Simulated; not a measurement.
# Nudged elastic band, with input and output: CH6AlBO (part 1 of 2)

CH6AlBO, SMILES BO[CH2][AlH2], computed with RKS B3LYP/STO-3G.

It belongs to a series of runs on one base structure; here: band between the two ends. Figures and captions count atoms from 1; the log counts them from 0 in places.

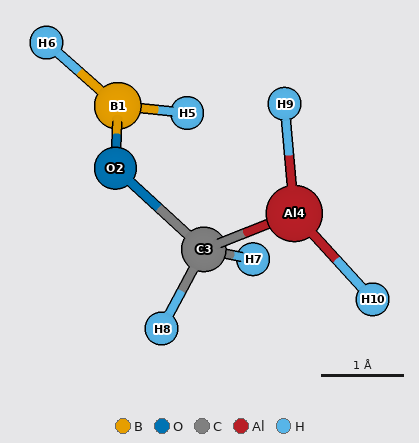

Fig. 1: The starting structure (ball-and-stick view, seen at an oblique angle; atoms are numbered from 1 in the order of the input). Sticks mark near contacts.

## Input file
```yaml
crystal:
  periodic: [false, false, false]
  atoms:
    - { symbol: B, position_ang: [-0.975344, 1.66671, -0.322938] }
    - { symbol: O, position_ang: [-0.033681, 1.047621, 0.408574] }
    - { symbol: C, position_ang: [-0.104516, -0.428035, 0.608405] }
    - { symbol: Al, position_ang: [1.348033, -1.379905, -0.260756] }
    - { symbol: H, position_ang: [-1.877611, 1.090414, -0.812374] }
    - { symbol: H, position_ang: [-0.846417, 2.826863, -0.453671] }
    - { symbol: H, position_ang: [-1.096701, -0.800923, 0.27781] }
    - { symbol: H, position_ang: [-0.074861, -0.578643, 1.708401] }
    - { symbol: H, position_ang: [2.240174, -0.662627, -1.227208] }
    - { symbol: H, position_ang: [1.504024, -2.832675, 0.076759] }
basis:
  gaussian: { orbitals: STO-3G }
hamiltonian:
  xc: b3lyp
neb:
  order_check: false
  images: 9
  f_tol: 0.05
  max_iterations: 60
  final_atoms:
    - { symbol: B, position_ang: [-0.70309741, 1.29080529, -0.52280589] }
    - { symbol: O, position_ang: [-0.89720749, 0.84808569, 0.7227085] }
    - { symbol: C, position_ang: [-0.14502091, -0.41091469, 1.07601151] }
    - { symbol: Al, position_ang: [0.89294386, -0.9548705, -0.4958869] }
    - { symbol: H, position_ang: [0.03308075, 0.68914005, -1.2719585] }
    - { symbol: H, position_ang: [-1.23662712, 2.25986015, -0.90839193] }
    - { symbol: H, position_ang: [-0.92363645, -1.12536213, 1.41403424] }
    - { symbol: H, position_ang: [0.44342606, -0.14992544, 1.97960842] }
    - { symbol: H, position_ang: [2.3245812, -0.52059854, -0.577227] }
    - { symbol: H, position_ang: [0.29465751, -1.97741988, -1.41309044] }
  initial_path:
    images:
      - { positions_ang: [[-0.975344, 1.66671, -0.322938], [-0.033681, 1.047621, 0.408574], [-0.104516, -0.428035, 0.608405], [1.348033, -1.379905, -0.260756], [-1.877611, 1.090414, -0.812374], [-0.846417, 2.826863, -0.453671], [-1.096701, -0.800923, 0.27781], [-0.074861, -0.578643, 1.708401], [2.240174, -0.662627, -1.227208], [1.504024, -2.832675, 0.076759]] }
      - { positions_ang: [[-0.97909199, 1.64863289, -0.32630855], [0.0130214, 1.05652744, 0.37322428], [-0.09611298, -0.38412198, 0.62098356], [1.33939723, -1.39219853, -0.26230617], [-1.74412608, 1.16184807, -0.95935111], [-1.04049478, 2.70723369, -0.30963647], [-1.08398485, -0.75427361, 0.30852751], [-0.01704826, -0.5258616, 1.72010075], [2.24774316, -0.69997528, -1.2369736], [1.44379714, -2.8690111, 0.07474179]] }
      - { positions_ang: [[-0.98283998, 1.63055578, -0.3296791], [0.05972381, 1.06543389, 0.33787455], [-0.08770995, -0.34020897, 0.63356212], [1.33076146, -1.40449206, -0.26385634], [-1.61064116, 1.23328214, -1.10632822], [-1.23457256, 2.58760438, -0.16560194], [-1.0712687, -0.70762421, 0.33924503], [0.04076448, -0.47308019, 1.73180051], [2.25531233, -0.73732357, -1.24673919], [1.38357028, -2.90534719, 0.07272458]] }
      - { positions_ang: [[-0.98658797, 1.61247867, -0.33304965], [0.10642621, 1.07434033, 0.30252483], [-0.07930693, -0.29629595, 0.64614068], [1.32212569, -1.41678559, -0.26540651], [-1.47715624, 1.30471622, -1.25330532], [-1.42865035, 2.46797507, -0.02156741], [-1.05855255, -0.66097482, 0.36996254], [0.09857722, -0.42029879, 1.74350026], [2.26288149, -0.77467185, -1.25650479], [1.32334342, -2.94168329, 0.07070737]] }
      - { positions_ang: [[-0.99033596, 1.59440156, -0.33642021], [0.15312862, 1.08324678, 0.2671751], [-0.0709039, -0.25238293, 0.65871924], [1.31348992, -1.42907913, -0.26695668], [-1.34367132, 1.37615029, -1.40028243], [-1.62272813, 2.34834575, 0.12246712], [-1.0458364, -0.61432542, 0.40068006], [0.15638996, -0.36751738, 1.75520002], [2.27045066, -0.81202013, -1.26627038], [1.26311655, -2.97801938, 0.06869016]] }
      - { positions_ang: [[-0.99408395, 1.57632446, -0.33979076], [0.19983102, 1.09215322, 0.23182538], [-0.06250088, -0.20846992, 0.6712978], [1.30485415, -1.44137266, -0.26850685], [-1.2101864, 1.44758436, -1.54725954], [-1.81680591, 2.22871644, 0.26650164], [-1.03312025, -0.56767603, 0.43139757], [0.2142027, -0.31473598, 1.76689977], [2.27801982, -0.84936842, -1.27603598], [1.20288969, -3.01435548, 0.06667295]] }
      - { positions_ang: [[-0.93588664, 1.51922062, -0.37639378], [-0.01957668, 1.04333972, 0.330002], [-0.07900488, -0.24895887, 0.75224054], [1.22247209, -1.34407223, -0.31398286], [-0.96153297, 1.2958955, -1.49219933], [-1.70077015, 2.23494518, 0.03152293], [-1.01122349, -0.67921325, 0.6279249], [0.26004737, -0.28177387, 1.8094415], [2.2873321, -0.78361444, -1.13627418], [1.02124326, -2.80696836, -0.22927973]] }
      - { positions_ang: [[-0.87768933, 1.46211679, -0.41299681], [-0.23898438, 0.99452621, 0.42817863], [-0.09550889, -0.28944783, 0.83318328], [1.14009003, -1.24677179, -0.35945887], [-0.71287954, 1.14420664, -1.43713912], [-1.5847344, 2.24117393, -0.20345579], [-0.98932673, -0.79075047, 0.82445224], [0.30589204, -0.24881176, 1.85198323], [2.29664437, -0.71786047, -0.99651239], [0.83959682, -2.59958124, -0.52523241]] }
      - { positions_ang: [[-0.81949202, 1.40501296, -0.44959984], [-0.45839209, 0.9457127, 0.52635525], [-0.11201289, -0.32993678, 0.91412602], [1.05770798, -1.14947136, -0.40493488], [-0.46422611, 0.99251777, -1.38207892], [-1.46869864, 2.24740267, -0.4384345], [-0.96742997, -0.90228769, 1.02097957], [0.35173671, -0.21584966, 1.89452496], [2.30595665, -0.65210649, -0.85675059], [0.65795038, -2.39219412, -0.82118508]] }
      - { positions_ang: [[-0.76129472, 1.34790912, -0.48620286], [-0.67779979, 0.8968992, 0.62453187], [-0.1285169, -0.37042574, 0.99506876], [0.97532592, -1.05217093, -0.45041089], [-0.21557268, 0.84082891, -1.32701871], [-1.35266288, 2.25363141, -0.67341322], [-0.94553321, -1.01382491, 1.21750691], [0.39758138, -0.18288755, 1.93706669], [2.31526892, -0.58635252, -0.7169888], [0.47630395, -2.184807, -1.11713776]] }
      - { positions_ang: [[-0.70309741, 1.29080529, -0.52280589], [-0.89720749, 0.84808569, 0.7227085], [-0.14502091, -0.41091469, 1.07601151], [0.89294386, -0.9548705, -0.4958869], [0.03308075, 0.68914005, -1.2719585], [-1.23662712, 2.25986015, -0.90839193], [-0.92363645, -1.12536213, 1.41403424], [0.44342606, -0.14992544, 1.97960842], [2.3245812, -0.52059854, -0.577227], [0.29465751, -1.97741988, -1.41309044]] }
```

Run on 1 thread of Arm Neoverse V1, 24 GiB of memory available, shared host.

Command:
```bash
dft run input.yaml --threads 1 --pin off --max-ram 2048MiB --backend cpu --events-out ev --progress --plain --runs-dir out
```

## Log
```
Engine: dft, aarch64-unknown-linux-gnu
Functional definition: B3LYP
  parameter a0 = 0.2
  parameter ax = 0.72
  parameter ac = 0.81
  exchange = (1 - a0 - ax)*slater_x + ax*b88_x + a0*exact_x
  correlation = (1 - ac)*vwn_rpa_c + ac*lyp_c
423 factors; integrals over basis functions are off by at most 1.7e-5 eV
mean field evaluation 1: about -10325.9217 eV, gradient 1.9e1 eV
mean field evaluation 2: about -10326.5478 eV, gradient 1.4e1 eV
mean field evaluation 4: about -10327.1088 eV, gradient 5.0e-1 eV
mean field evaluation 8: about -10327.0459 eV, gradient 1.9e-2 eV
mean field -10327.04594642 eV, -379.5119386079 hartree, gradient 1.8e-5 eV, S^2 0.000000; 0 other end points of the search recorded, 0 dependent functions left out
the calculation of the forces begins
reference -10327.04613469 eV, -379.5119455267 hartree; 19, 19 occupied and 11, 11 virtual orbitals, 423 factors
429 factors; integrals over basis functions are off by at most 7.5e-5 eV
mean field evaluation 16: about -10327.1272 eV, gradient 7.2e0 eV
mean field -10327.21298461 eV, -379.5180771481 hartree, gradient 1.5e-5 eV, S^2 0.000000; 0 other end points of the search recorded, 0 dependent functions left out
[... from here on the field's lines of each further geometry are left out, up to the last ...]
NEB iter   1: max|band force component| = 1.632e1 eV/Å  barrier→ = 3.3740 eV  barrier← = 3.5410 eV  Δτ_max = 0.1990 Å  (233 SCF iters)
NEB iter   2: max|band force component| = 2.829e0 eV/Å  barrier→ = 1.3918 eV  barrier← = 1.5589 eV  Δτ_max = 0.2000 Å  (252 SCF iters)
NEB iter   3: max|band force component| = 1.816e0 eV/Å  barrier→ = 1.1812 eV  barrier← = 1.3482 eV  Δτ_max = 0.1992 Å  (233 SCF iters)
NEB iter   4: max|band force component| = 1.119e0 eV/Å  barrier→ = 0.6995 eV  barrier← = 0.8666 eV  Δτ_max = 0.2000 Å  (261 SCF iters)
NEB iter   5: max|band force component| = 1.031e0 eV/Å  barrier→ = 0.3371 eV  barrier← = 0.5041 eV  Δτ_max = 0.2000 Å  (225 SCF iters)
NEB iter   6: max|band force component| = 6.706e-1 eV/Å  barrier→ = 0.1234 eV  barrier← = 0.2904 eV  Δτ_max = 0.1989 Å  (225 SCF iters)
NEB iter   7: max|band force component| = 6.645e-1 eV/Å  barrier→ = 0.0538 eV  barrier← = 0.2209 eV  Δτ_max = 0.1989 Å  (230 SCF iters)
NEB iter   8: max|band force component| = 7.412e-1 eV/Å  barrier→ = 0.0442 eV  barrier← = 0.2112 eV  Δτ_max = 0.0999 Å  (229 SCF iters)
NEB iter   9: max|band force component| = 2.249e-1 eV/Å  barrier→ = 0.0189 eV  barrier← = 0.1860 eV  CI = image 4  Δτ_max = 0.1299 Å  (229 SCF iters)
NEB iter  10: max|band force component| = 4.166e-1 eV/Å  barrier→ = 0.0309 eV  barrier← = 0.1980 eV  CI = image 3  Δτ_max = 0.0649 Å  (228 SCF iters)
NEB iter  11: max|band force component| = 5.612e-1 eV/Å  barrier→ = 0.0325 eV  barrier← = 0.1996 eV  CI = image 3  Δτ_max = 0.0325 Å  (224 SCF iters)
NEB iter  12: max|band force component| = 3.075e-1 eV/Å  barrier→ = 0.0260 eV  barrier← = 0.1930 eV  CI = image 3  Δτ_max = 0.0650 Å  (206 SCF iters)
NEB iter  13: max|band force component| = 1.125e-1 eV/Å  barrier→ = 0.0187 eV  barrier← = 0.1858 eV  CI = image 3  Δτ_max = 0.1069 Å  (210 SCF iters)
NEB iter  14: max|band force component| = 2.787e-1 eV/Å  barrier→ = 0.0210 eV  barrier← = 0.1881 eV  CI = image 4  Δτ_max = 0.0538 Å  (203 SCF iters)
NEB iter  15: max|band force component| = 1.081e-1 eV/Å  barrier→ = 0.0184 eV  barrier← = 0.1855 eV  CI = image 3  Δτ_max = 0.0618 Å  (206 SCF iters)
the calculation of the forces begins
reference -10327.20443860 eV, -379.5177630879 hartree; 19, 19 occupied and 11, 11 virtual orbitals, 427 factors
424 factors; integrals over basis functions are off by at most 4.8e-5 eV
mean field -10327.02830295 eV, -379.5112902221 hartree, gradient 1.9e-5 eV, S^2 0.000000; 1 other end points of the search recorded, 0 dependent functions left out
the calculation of the forces begins
reference -10327.02848845 eV, -379.5112970393 hartree; 19, 19 occupied and 11, 11 virtual orbitals, 424 factors
NEB iter  16: max|band force component| = 4.344e-2 eV/Å  barrier→ = 0.0176 eV  barrier← = 0.1847 eV  CI = image 3  Δτ_max = 0.0000 Å  (384 SCF iters)
```

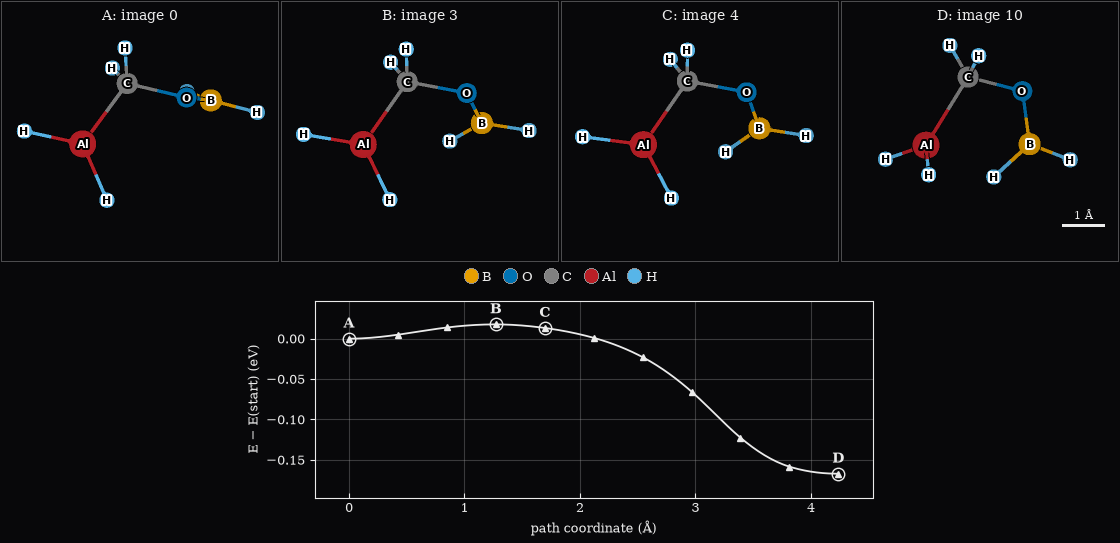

Fig. 2: Images of the last band (counted from 0; ball-and-stick, seen at a tilt) above the energy along the path; the line is a cubic interpolation that uses the forces. The highest image is number 3, 0.018 eV above the start and 0.185 eV above the end (the climbing image); the end lies 0.167 eV below the start. The path is 4.24 Å long. The band converged in 16 iterations.

Timing: the B3LYP/STO-3G path search behind this (10 atoms in its input) took 4.1 min of wall time on one thread of Arm Neoverse V1. The machine was shared, and the program was a development build.
